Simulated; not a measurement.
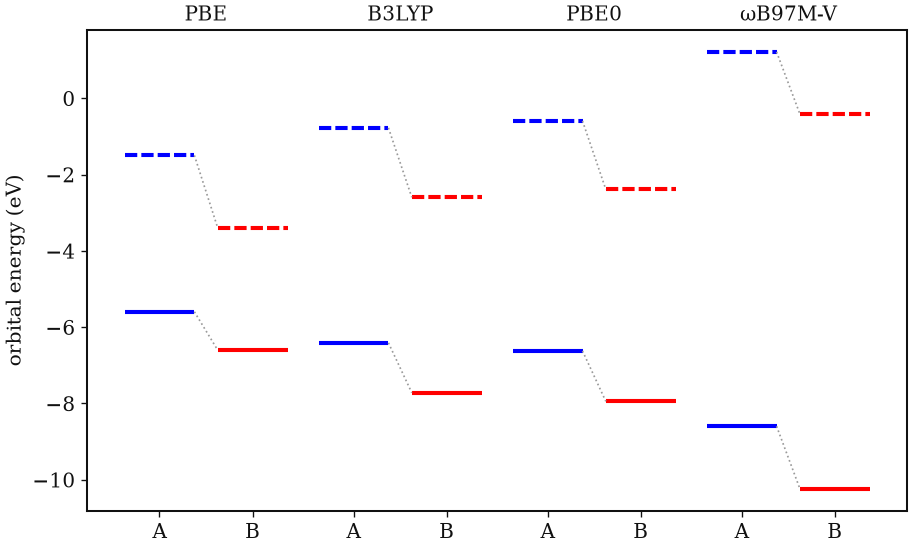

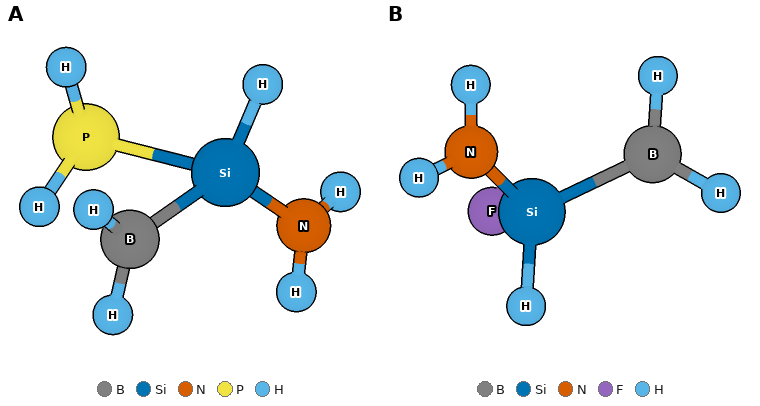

One change: A, BSiPNH₇ (SMILES B[Si@@H](N)P), becomes B, BSiNH₅F (SMILES B[Si@@H](N)F). PH₂ on Si is replaced by F. HOMO (solid) and LUMO (dashed) computed in def2-TZVPP at PBE0-D4/def2-TZVP geometries, both minima by their frequencies, gas phase. Empty levels above zero depend strongly on the basis.

Q: What does the change do to HOMO and LUMO?

A: PBE: the HOMO falls by 1.00 eV, the LUMO falls by 1.90 eV, and the separation goes from 4.10 to 3.21 eV. B3LYP: the HOMO falls by 1.31 eV, the LUMO falls by 1.82 eV, and the separation goes from 5.64 to 5.12 eV. PBE0: the HOMO falls by 1.32 eV, the LUMO falls by 1.79 eV, and the separation goes from 6.03 to 5.56 eV. ωB97M-V: the HOMO falls by 1.64 eV, the LUMO falls by 1.63 eV, and the separation goes from 9.81 to 9.82 eV.

Q: Do the functionals agree on the effect?

A: They agree on the direction for both levels; the HOMO shift lies between −1.64 and −1.00 eV and the LUMO shift between −1.90 and −1.63 eV, while the separations themselves differ by up to 6.6 eV between functionals.
